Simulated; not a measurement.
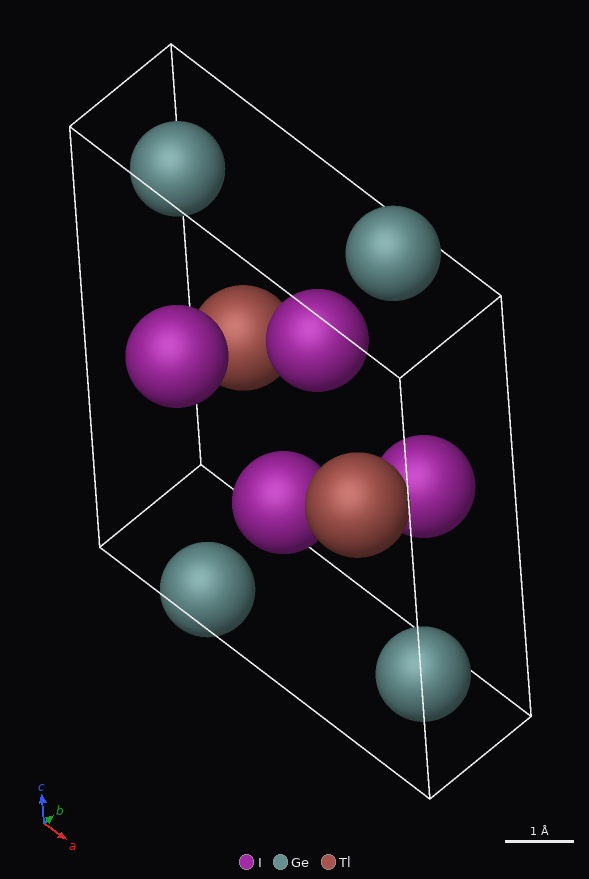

Drawn in the spheres-only manner and seen slightly off an axis. The parallelepiped is the simulation cell.

```
CELL_PARAMETERS angstrom
-4.17755 4.17755 3.83693
4.17755 -4.17755 3.83693
4.17755 4.17755 -3.83693
ATOMIC_POSITIONS crystal
I 0.68200 0.18200 0.86400
I 0.18200 0.31800 0.50000
I 0.31800 0.81800 0.13600
I 0.81800 0.68200 0.50000
Ge 0.25000 0.25000 0.00000
Ge 0.75000 0.75000 0.00000
Tl 0.25000 0.75000 0.50000
Tl 0.75000 0.25000 0.50000
```

Electronic-structure method: unnamed code, DFT, PAW plane waves, PBE. Parameters: plane-wave cutoff 420 eV, a 6×6×6 k-point mesh, Fermi-Dirac smearing of 0.1 eV, no spin polarisation.

Give the Bader charge of each element.

Tl +0.41 e; Ge +0.34 e; I -0.37 e.

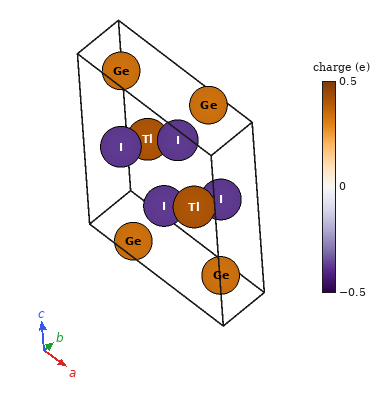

The atoms coloured by those charges.

The model is a generated cell, made by putting these elements into a known structure type (the compound may or may not exist in this form); its atoms and cell weren't optimised. It was run through an electronic-structure code as a DFT input.

At this level of theory the cell isn't at rest (compressed, at 6 GPa and force components up to 1.8 eV/Å), so its distances can differ from those at equilibrium, the more so the softer the solid.

Run time: the run behind this (8 atoms in its input) took 1.9 min on one thread (processor not recorded). The program was a development build.
